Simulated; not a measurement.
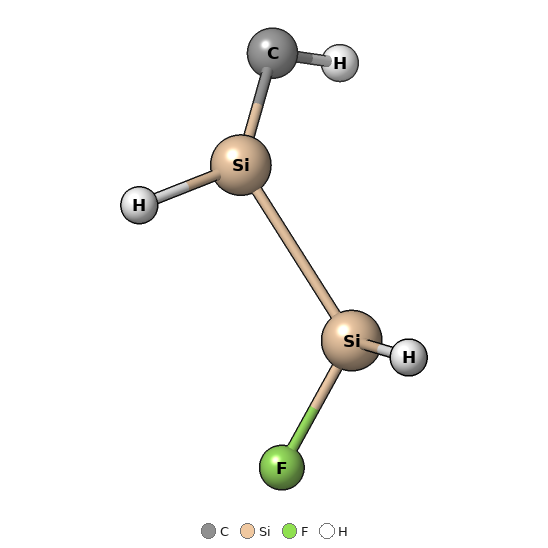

The picture shows the input geometry.

The calculation was set up as follows.

```yaml
crystal:
  periodic: [false, false, false]
  atoms:
    - {symbol: C, position_ang: [-1.035439, 1.507808, -0.167186]}
    - {symbol: Si, position_ang: [-0.521037, 0.108865, 0.680577]}
    - {symbol: Si, position_ang: [1.086234, -1.307752, -0.083746]}
    - {symbol: F, position_ang: [0.659353, -2.825784, -0.363987]}
    - {symbol: H, position_ang: [-0.725262, 1.747479, -1.177892]}
    - {symbol: H, position_ang: [-1.025093, -0.762360, 1.682223]}
    - {symbol: H, position_ang: [2.266328, -1.440667, 0.829477]}
basis:
  gaussian: {orbitals: def2-SVP}
hamiltonian: {xc: pbe, dispersion: d4}
relax: {f_tol: 0.03, max_steps: 250}
```

Command:

```sh
dft run in.yaml --threads 2 --pin off --events-out ev --progress --plain --max-ram 4352MiB
```

Result (its end):

```
872 factors; their error is unknown
mean field -19536.94495427 eV, -717.9694844524 hartree, gradient 1.4e-5 eV, S^2 0.000000; 1 other end points of the search recorded, 0 dependent functions left out
the calculation of the forces begins
reference -19536.94498579 eV, -717.9694856110 hartree; 23, 23 occupied and 56, 56 virtual orbitals, 872 factors
Total energy: -19537.11092207 eV, -717.9755836566 hartree
Atom 0 at    -0.039736     0.570887     0.296911 Å, force    -0.004081    -0.005299    -0.002669 eV/Å
Atom 1 at    -1.241824    -0.692254     0.101537 Å, force     0.004565     0.003891     0.001925 eV/Å
Atom 2 at     0.965972    -0.955423     0.084549 Å, force     0.000970     0.001460     0.006873 eV/Å
Atom 3 at     1.837055    -1.563848     1.340519 Å, force    -0.001479    -0.000584    -0.003515 eV/Å
Atom 4 at     0.123632     1.644724     0.483128 Å, force     0.000503    -0.001346    -0.001069 eV/Å
Atom 5 at    -2.749396    -0.685825     0.201502 Å, force    -0.000884     0.000471    -0.000438 eV/Å
Atom 6 at     1.809381    -1.290673    -1.108680 Å, force     0.000406     0.001409    -0.001107 eV/Å
Dipole moment:    -0.298198     0.092064    -0.182108 e Å
```

The calculation behind this (7 atoms in its input) took 22 s (wall time) on 2 threads of Intel Xeon Platinum 8488C. The host was shared, so the time is rough. The program was a development build.
